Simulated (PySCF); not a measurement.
# One shape, several levels: doublet C3H3N−

We compute a comparison of 6 runs (UHF/STO-3G, UHF/3-21G, UB3LYP/6-31G*, U-wB97M-V/def2-SVPD, UB2PLYP/def2-SVPD, USCS-MP2/def2-SVPD) of doublet C3H3N−. Input form: a Python script.

Program for the calculation: PySCF 2.14.0.

1 further run of the same task is left out (set aside as unsound or not needed).

## 1. Starting point

C3H3N− has 7 atoms, charge -1, and is taken as a doublet. SMILES of the parent species: `[H]/N=C/C#C`. Geometry: relaxed at PBE0-D4/def2-TZVP. That shape belongs to the parent species and isn't relaxed for this state.

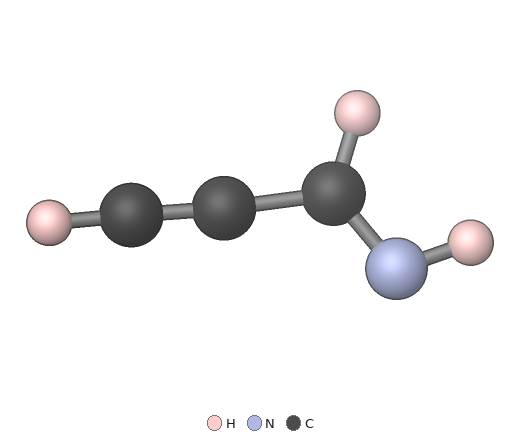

The structure, seen from a chosen angle (hydrogen pink, nitrogen light blue, carbon dark grey).

## 2. A single-point energy at UHF/STO-3G (run 1)

Contents of job.py:

```python
from pyscf import gto

mol = gto.M(
    atom='''
H      1.590601    -3.807760     2.274040
N      0.194453    -2.890298     1.314909
C      0.938457    -0.701126     0.680887
C     -0.649461     0.997851    -0.690317
C     -1.882753     2.517455    -1.840952
H      2.818035     0.048566     1.123423
H     -3.009351     3.835350    -2.862009
''',
    unit='bohr',
    charge=-1,
    basis='sto-3g',
    verbose=4,
    max_memory=1860,
    spin=1,
)

mf = mol.UHF()
mf.conv_tol = 1e-10
mf.kernel()
if not mf.converged:
    mf = mf.newton().run(mf.mo_coeff, mf.mo_occ)

e_final = mf.e_tot
print('Final energy', e_final)
```

Run with:

```console
OMP_NUM_THREADS=1 python job.py
```

Standard output:

```text
PySCF version 2.14.0

[... 119 lines left out ...]
converged SCF energy = -167.35383384111  <S^2> = 0.87728533  2S+1 = 2.1234739
Final energy -167.35383384110995
```

Run time: 0.62 s. Hardware: 1 thread of Arm Neoverse V2, shared host; peak memory 0.12 GiB.

## 3. The energy at UHF/3-21G (run 2)

Contents of calc.py:

```python
from pyscf import gto

molecule = gto.Mole()
molecule.atom = '''
H        0.841710      -2.014980       1.203370
N        0.102900      -1.529480       0.695820
C        0.496610      -0.371020       0.360310
C       -0.343680       0.528040      -0.365300
C       -0.996310       1.332180      -0.974190
H        1.491240       0.025700       0.594490
H       -1.592480       2.029580      -1.514510
'''
molecule.max_memory = 1860
molecule.verbose = 3
molecule.charge = -1
molecule.spin = 1
molecule.basis = '3-21g'
molecule.build()

mf = molecule.UHF()
mf.conv_tol = 1e-10
mf.kernel()
if not mf.converged:
    mf = mf.newton().run(mf.mo_coeff, mf.mo_occ)

etot = mf.e_tot
print(f'total energy: {etot:.8f} hartree')
```

Run with:

```console
OMP_NUM_THREADS=1 python calc.py
```

Standard output:

```text
converged SCF energy = -168.670760745372  <S^2> = 0.81712888  2S+1 = 2.0660386
total energy: -168.67076075 hartree
```

It took 0.7 s on 1 thread of Arm Neoverse V2, shared host; peak memory 0.12 GiB.

Run 3 isn't shown in full; the table further down has it.

## 4. The energy at U-wB97M-V/def2-SVPD (run 4)

Contents of calc.py:

```python
from pyscf import gto, dft

mol = gto.Mole()
mol.atom = '''
H      0.841710    -2.014980     1.203370
N      0.102900    -1.529480     0.695820
C      0.496610    -0.371020     0.360310
C     -0.343680     0.528040    -0.365300
C     -0.996310     1.332180    -0.974190
H      1.491240     0.025700     0.594490
H     -1.592480     2.029580    -1.514510
'''
mol.verbose = 3
mol.spin = 1
mol.basis = 'def2-svpd'
mol.max_memory = 1860
mol.charge = -1
mol.build()

ks = dft.UKS(mol)
ks.xc = 'wb97m-v'
ks.conv_tol = 1e-10
ks.grids.level = 5
ks.nlcgrids.level = 1
ks.kernel()
if not ks.converged:
    ks = ks.newton().run(ks.mo_coeff, ks.mo_occ)

etot = ks.e_tot
print(f'total energy: {etot:.8f} hartree')
```

Run with:

```console
OMP_NUM_THREADS=1 python calc.py
```

Standard output:

```text
WARN: HOMO -0.0717550801916511 >= LUMO -0.0717550801916516

converged SCF energy = -170.561348703997  <S^2> = 0.75979528  2S+1 = 2.0097714
total energy: -170.56134870 hartree
```

Run time: 2.5 min. Hardware: 1 thread of Arm Neoverse V2, shared host; peak memory 0.61 GiB.

Run 5 isn't shown in full; the table further down has it.

## 5. A single-point energy at USCS-MP2/def2-SVPD (run 6)

Contents of start.xyz:

```xyz
7
C3H3N
H      0.841710    -2.014980     1.203370
N      0.102900    -1.529480     0.695820
C      0.496610    -0.371020     0.360310
C     -0.343680     0.528040    -0.365300
C     -0.996310     1.332180    -0.974190
H      1.491240     0.025700     0.594490
H     -1.592480     2.029580    -1.514510
```

Contents of run.py:

```python
from pyscf import gto, mp

molecule = gto.Mole()
molecule.atom = 'start.xyz'
molecule.verbose = 3
molecule.spin = 1
molecule.max_memory = 1860
molecule.basis = 'def2-svpd'
molecule.charge = -1
molecule.build()

mf = molecule.UHF()
mf.conv_tol = 1e-10
mf.kernel()
if not mf.converged:
    mf = mf.newton().run(mf.mo_coeff, mf.mo_occ)

pt = mp.MP2(mf, frozen=4).run()
energy = mf.e_tot + 1.2 * pt.e_corr_os + pt.e_corr_ss / 3
print('E = %.10f Eh' % energy)
```

Run with:

```console
OMP_NUM_THREADS=1 python run.py
```

Standard output:

```text
converged SCF energy = -169.533815144048  <S^2> = 0.81625579  2S+1 = 2.0651933
E(UMP2) = -170.104076569025  E_corr = -0.570261424976313
E(SCS-UMP2) = -170.087821336589  E_corr = -0.55400619254052
E = -170.0878213366 Eh
```

It took 5.4 s on 1 thread of Arm Neoverse V2, shared host; peak memory 0.29 GiB.

## 6. All runs side by side

```csv
run,level,integration grid,nlc grid,energy (Eh),HOMO energy (eV),LUMO energy (eV),⟨S²⟩,wall time
1,UHF/STO-3G,–,–,-167.353834,4.35,16.82,0.877,0.62 s
2,UHF/3-21G,–,–,-168.670761,1.05,11.43,0.817,0.7 s
3,UB3LYP/6-31G* (spherical functions),5,–,-170.718950,3.83,6.46,0.756,20 s
4,U-wB97M-V/def2-SVPD,5,1,-170.561349,0.71,5.79,0.760,2.5 min
5,UB2PLYP/def2-SVPD,5,–,-170.455748,1.78,5.58,0.769,45 s
6,USCS-MP2/def2-SVPD,–,–,-170.087821,0.17,6.58,0.816,5.4 s
```

## 7. Results

```
                                                         quantity          value
                                              run 6: total energy  -170.08782 Eh
run 6: HOMO energy (Hartree–Fock orbitals) (highest over α and β)        0.17 eV
 run 6: LUMO energy (Hartree–Fock orbitals) (lowest over α and β)        6.58 eV
               run 6: correlation energy (4 core orbitals frozen)     -554.0 mEh
                         run 6: ⟨S²⟩ of the reference determinant          0.816
```

Totals of different functionals can't be ranked against each other. In runs 1, 2, 3, 4, 5, 6 the HOMO lies above zero, so the outermost electron may be held by the basis alone. In run 1 the basis is minimal, so the values are rough. Spin contamination of the reference: run 1 ⟨S²⟩ = 0.88. All runs together took 3.7 min, the longest 2.5 min.
